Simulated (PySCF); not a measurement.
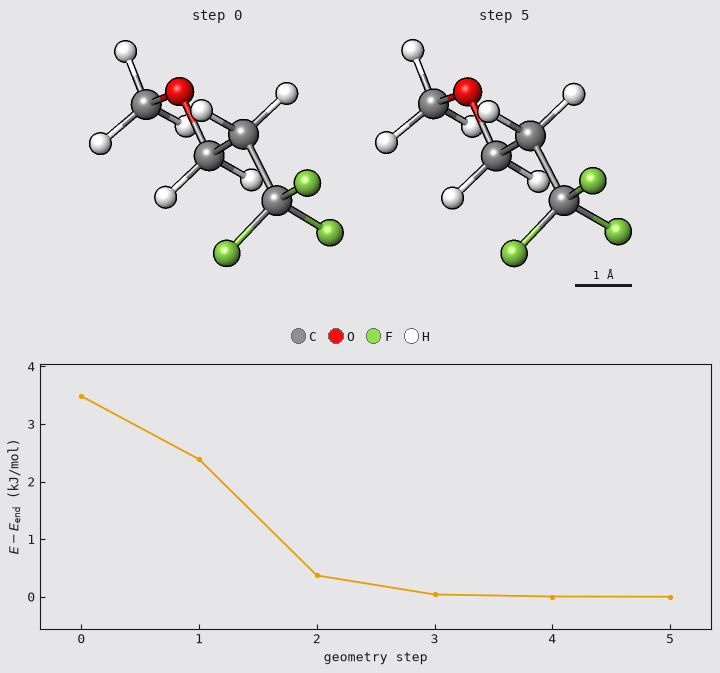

First and last geometry of a relaxation of C$_{4}$H$_{7}$F$_{3}$O, with the history of the run. The picture is a ball-and-stick view, seen from a free direction.

The start comes from GFN2-xTB.

These are results of PySCF, PBE0-D3(BJ)/def2-SVP geometry optimisation, gas phase, not measurements. 

> Read the history and describe the run.

It converged. Over 5 geometry steps the energy falls by 3.48 kJ/mol. The atom that moves furthest after the best rigid fit is an F atom (0.050 Å). Largest moves by element: F 0.050 Å, C 0.032 Å, H 0.029 Å, O 0.020 Å. Near-neighbour distances that change, for instance: C–C 1.529 → 1.515 Å, C–H 1.097 → 1.108 Å, C–O 1.405 → 1.394 Å, C–C 1.512 → 1.503 Å. Bond angles that change, for instance: C–C–C 111.1° → 113.2°.

Timing: the PBE0-D3(BJ)/def2-SVP geometry optimisation behind this (15 atoms in its input) took 2.3 min on one thread of Intel Xeon at 2.5 GHz, with a peak memory of 0.57 GiB. The host was shared with other jobs.
